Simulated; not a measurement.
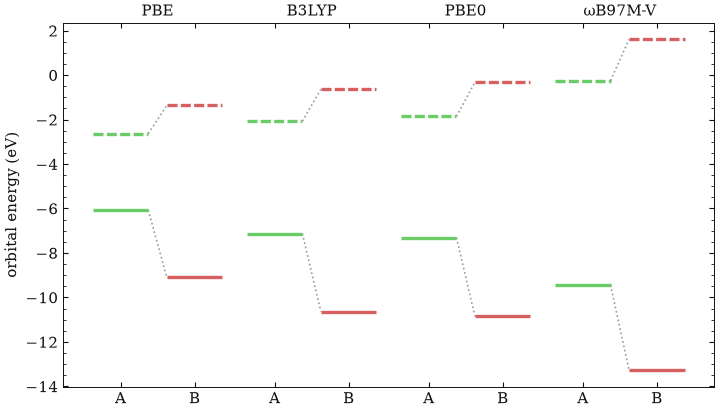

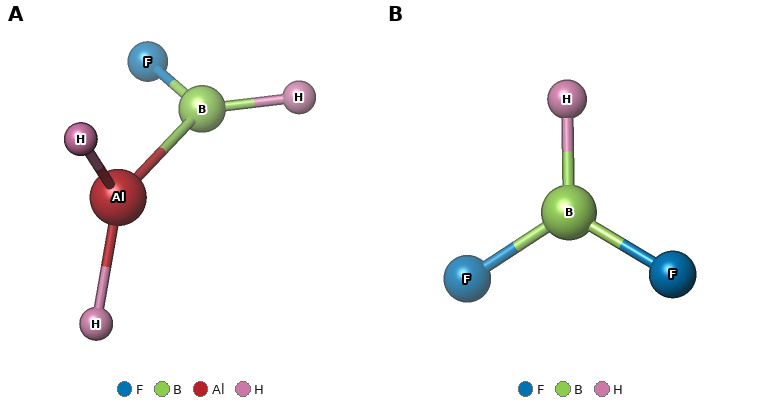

One change: A, AlBH₃F (SMILES F[BH][AlH2]), becomes B, BHF₂ (SMILES FBF). AlH₂ on B is replaced by F. HOMO (solid) and LUMO (dashed) computed in def2-TZVPP at PBE0-D4/def2-TZVP geometries, both minima by their frequencies, gas phase. Empty levels above zero depend strongly on the basis.

Q: What does the change do to HOMO and LUMO?

A: PBE: the HOMO falls by 3.03 eV, the LUMO rises by 1.26 eV, and the separation goes from 3.44 to 7.74 eV. B3LYP: the HOMO falls by 3.51 eV, the LUMO rises by 1.44 eV, and the separation goes from 5.06 to 10.01 eV. PBE0: the HOMO falls by 3.54 eV, the LUMO rises by 1.54 eV, and the separation goes from 5.46 to 10.54 eV. ωB97M-V: the HOMO falls by 3.83 eV, the LUMO rises by 1.86 eV, and the separation goes from 9.20 to 14.88 eV.

Q: Do the functionals agree on the effect?

A: They agree on the direction for both levels; the HOMO shift lies between −3.83 and −3.03 eV and the LUMO shift between 1.26 and 1.86 eV, while the separations themselves differ by up to 7.1 eV between functionals.
